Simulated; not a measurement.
## Electronic structure of C₂H₃BClGaO (SMILES OC1=[C]([GaH2])B1Cl) in real space

```xyz
9

O     2.1390    0.2997   -1.0291
C     0.9002    0.6239   -0.7039
C    -0.1513    0.1181   -0.0030
Ga   -0.9908   -1.2440    1.0780
B    -0.2896    1.4440   -0.6684
Cl   -1.2631    2.8264   -1.0263
H     2.3588   -0.5616   -0.6494
H    -1.8113   -2.3698    0.3671
H    -0.8919   -1.1367    2.6351
```

Geometry: PBE0-D4/def2-TZVP.

The calculation used an electronic-structure code, RKS PBE0-D4/def2-TZVPP.

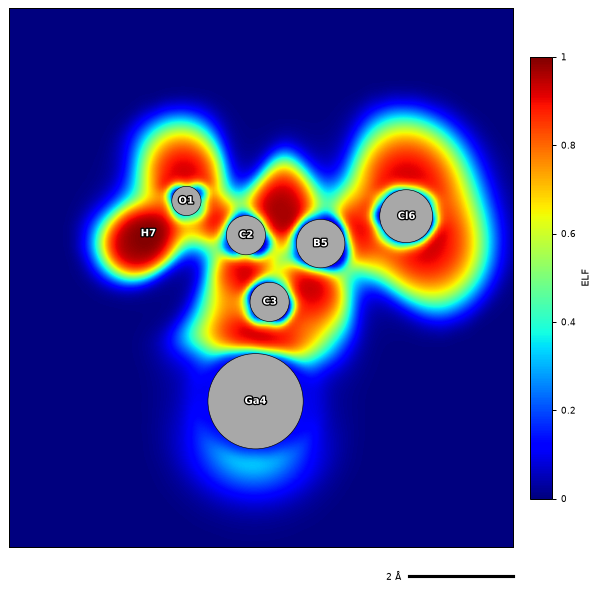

Figure 1. ELF on the plane of atoms C3, B5 and Cl6. Grey discs cover the atomic cores.

> What do the fields say about this system?

- Atoms in the plane: O, C, Ga, B, Cl and H.
- C–O (1.32 Å): the ELF peaks at about 0.90 between the atoms (a shared but strongly polarised pair).
- C–C (1.36 Å): the ELF peaks at about 0.85 between the atoms; a covalent bond.
- C–B (1.45 Å): the ELF peaks at about 0.80 between the atoms, as expected for localised, covalent bonding.
- B–Cl (1.73 Å): the ELF peaks at about 0.90 between the atoms: a polar covalent bond.
- C–Ga (1.93 Å): the ELF peaks at about 0.90 in the valence shell of C, 0.7 Å from its nucleus, and is about 0.50 at the midpoint.
- The ELF also peaks beside Cl6 and O1, away from the bonds: lone-pair regions.

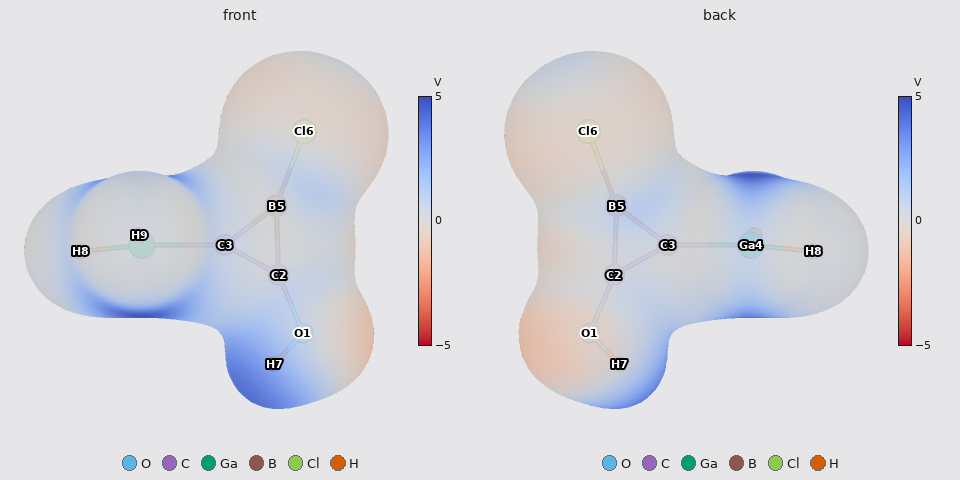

Figure 2. The molecular electrostatic potential painted on the density surface at 0.004 e/bohr³, seen from the front and from behind; red is negative and blue positive.

> Where is the surface potential most negative and most positive?

The most negative region (about −1.1 V) lies over O1, the most positive (about +4.5 V) over Ga4. Cl6 shows a σ-hole: about +0.5 V at the tip opposite its bond, against about −0.4 V on its flanks. O1 is a likely acceptor of a hydrogen bond.

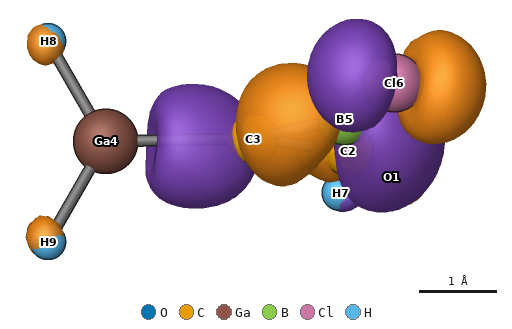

Figure 3. The HOMO at ±0.15 Å⁻³ᐟ² (orange and purple are the two phases), seen from one side.

> Where does this orbital lie, and at what energy?

Its weight (Hirshfeld) is mainly on C3 (about 20 %), Cl6 (about 20 %), C2 (about 20 %), B5 (about 20 %) and Ga4 (about 10 %). Its energy is −7.41 eV.

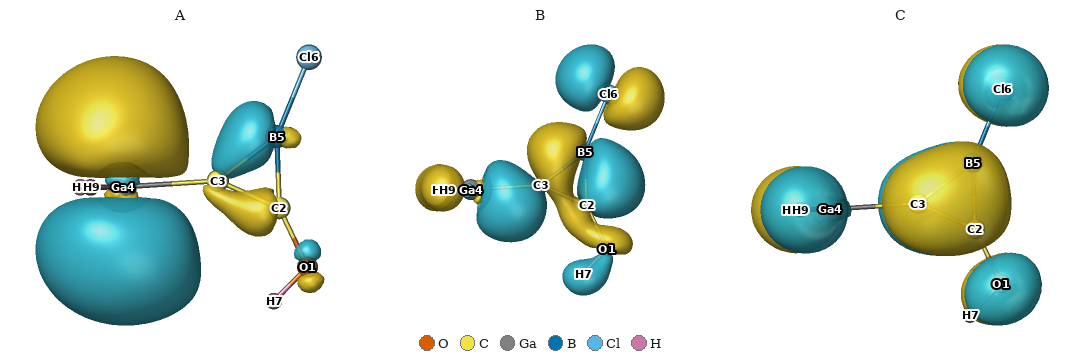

Figure 4. Three frontier orbitals at ±0.08 Å⁻³ᐟ² (yellow and cyan are the two phases), in no order.

> Which picture is the HOMO−1, the HOMO and the LUMO?

C is the HOMO−1 (−7.98 eV). Its weight (Hirshfeld) is mainly on C3 (about 20 %), O1 (about 15 %), C2 (about 15 %), Cl6 (about 15 %), B5 (about 10 %) and Ga4 (about 10 %). B is the HOMO (−7.41 eV). By Hirshfeld shares it lies mainly on C3 (about 20 %), Cl6 (about 20 %), C2 (about 20 %), B5 (about 20 %) and Ga4 (about 10 %). A is the LUMO (−1.83 eV). It lies mainly on Ga4 (about 75 %) and C3 (about 5 %).

> What is the HOMO–LUMO gap?

5.58 eV between the orbital energies.

Timing: the PBE0-D4/def2-TZVPP single point behind this (9 atoms in its input) needed 5.5 s (wall time) on 2 threads of AMD EPYC 7R13. Command: `dft run in.yaml --threads 2 --pin off --events-out ev --progress --plain --max-ram 22528MiB --backend cpu`. The host was shared with other jobs. The program was a development build.
